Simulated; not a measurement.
# Electron bands of MoTeS

A single layer of MoTeS with a hexagonal cell, 3.4 Å from its lowest to its highest nuclei; a = 3.293 Å in the plane. These bands were computed with LDA (a plane-wave cutoff of 420 eV and 6 × 6 × 1 k-points). Dots are the computed points. Zero is the top of the valence band.

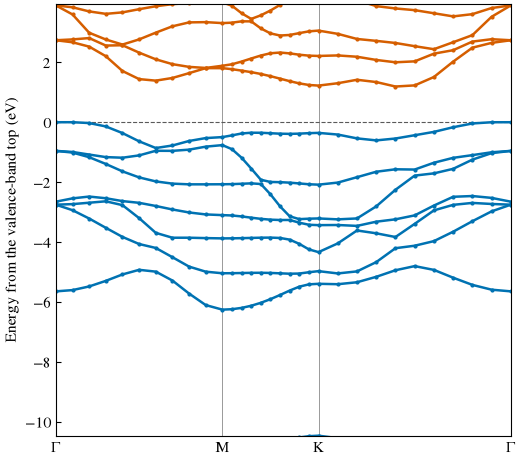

Along this path the valence-band top lies at Γ and the conduction-band bottom between K and Γ (about 40 % of the way from K). The gap between them is 1.19 eV and indirect; the smallest vertical gap is 1.58 eV, at K. The uppermost set of filled bands, seven in number, spans 6.3 eV on these lines. LDA as a rule gives too small a gap, so the measured one is probably larger. Spin–orbit coupling is left out.

Measured cost: 2.2 s on 8 threads of AMD EPYC 7R43 (Zen 3), shared host (SCF and bands, LDA, TeMoS, 3 atoms, k-mesh 6×6×1, cutoff 420 eV).
